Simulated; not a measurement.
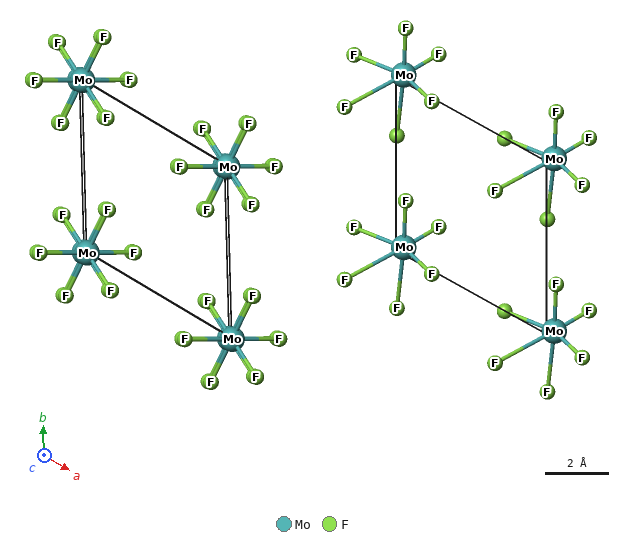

Two geometries of a crystal of MoF₆ (built on the ReF6-139 type type), drawn at one scale. One is the start of a relaxation, the other its converged end. A ball-and-stick model of the cell of the calculation, reduced to other axes, seen along the c axis. Lengths and directions refer to the drawn axes.

Computed with DFT, PBEsol, plane waves, PAW. Settings: plane-wave cutoff 420 eV; k-point mesh 4 × 4 × 4; occupations fermi dirac; smearing width 0.05 eV; no spin polarisation; cell and atoms relaxed; force threshold 0.01 eV/Å; at most 120 steps.

**Which of the two is the end point?**

The left one is the relaxed one. Case: shaken. The energy falls by 1035 meV per atom in 32 accepted moves (49 points after the start). Largest force component: 20 eV/Å at the start, 0.0073 eV/Å at the end. Pressure: 8.40 GPa at the start and 0.00 GPa at the end. The line search rejected the trial steps at points 7, 22, 28, 32, 39, 47 of the run. The SCF was repeated 11 times at an unchanged geometry on a basis and grid sized afresh for the cell, which shifted the energy by 0.8 meV per atom at most. The largest move relative to the cell is that of an F atom, 0.87 Å along [1 −3 −2]. By element the largest moves are F 0.87 Å, Mo 0.26 Å. The drawn cell changes as follows: a 5.838 → 5.691 Å (−2.5 %), b 5.879 → 5.864 Å (−0.3 %), c 5.912 → 5.718 Å (−3.3 %), α 110.2° → 110.0°, β 109.4° → 107.6°, γ 108.4° → 111.7°; the volume changes by −7.6 %. Among the contacts that change: F–Mo 2.385 → 1.831 Å, F–Mo 2.318 → 1.831 Å, F–Mo 1.517 → 1.831 Å, F–Mo 2.091 → 1.831 Å. Bond angles that change, for instance: F–Mo–F 162.4° → 180.0°, F–Mo–F 77.0° → 90.1°, F–Mo–F 78.2° → 90.0°. The space group (tolerance 0.01 Å) goes from P1 (No. 1) to P-1 (No. 2).

Run time: the PBEsol relaxation behind this (7 atoms in its input) needed 3.1 min of wall time on 4 threads of Arm Neoverse V2, with a peak memory of 0.49 GiB. The command was `dft run input.yaml --threads 4 --pin off --max-ram 4608MiB --backend cpu --events-out ev --progress --plain --runs-dir out`. The host was shared with other jobs. The program was a development build.
